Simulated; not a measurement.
# States layer by layer in Pt(331)

The density of states of Pt(331), projected onto the atoms of each layer (r²SCAN, 22 × 10 k-points in the plane). Symbols along the top name the layers, the dashed line is the Fermi level. The brightest or darkest 1 % of values share one colour.

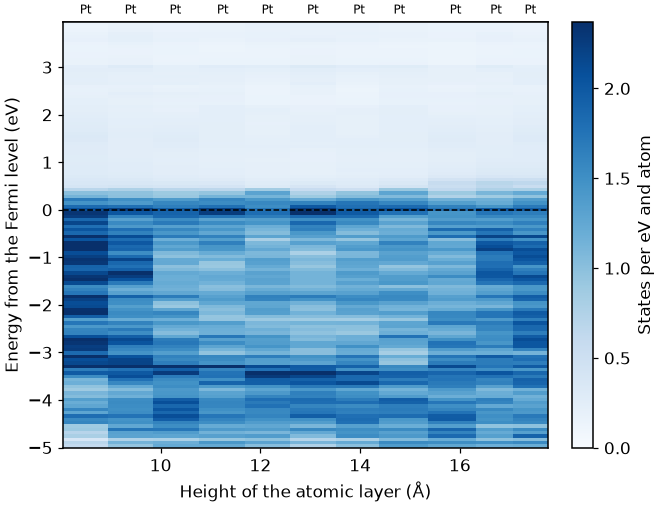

Within 1 eV of the Fermi level the lowest layer holds 1.50 states per eV and atom, the topmost 1.29 and the middle one 1.08. Near the lower face the layers keep the bulk's spacing, near the upper one they are relaxed. Spin–orbit coupling is left out.

Values given without a source come from calculations.

Cost of the run (SCF and DOS, r2SCAN, Pt, 11 atoms, k-mesh 22×10×1, cutoff 500 eV): 13 min of wall time on 4 threads of Arm Neoverse V1, shared host.
